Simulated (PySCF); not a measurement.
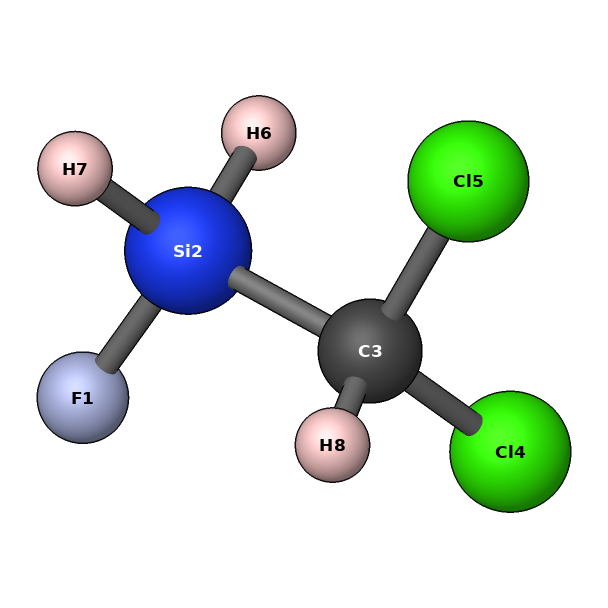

The computed structure is the end point of a PBE0-D3(BJ)/def2-SVP optimisation. No frequency run is at hand to confirm it as a minimum. Level of theory: GIAO PBE0/pcSseg-1 NMR shielding, non-relativistic, IEF-PCM water (PySCF 2.14.0). Principal shieldings σ11 ≤ σ22 ≤ σ33, span Ω = σ33 − σ11, skew κ = 3(σiso − σ22)/Ω.

Give the shielding tensors of the Si atoms.

| atom | σ11 | σ22 | σ33 | σiso | Ω | κ |
| --- | --- | --- | --- | --- | --- | --- |
| Si2 | 319.7 | 367.6 | 398.0 | 361.8 | 78.3 | −0.22 |

Shieldings and span in ppm.

Cost: the PBE0/pcSseg-1 NMR shielding run behind this (8 atoms in its input) needed 15 s of wall time on one thread of Arm Neoverse N1, with a peak memory of 0.64 GiB. The host was shared with other jobs.
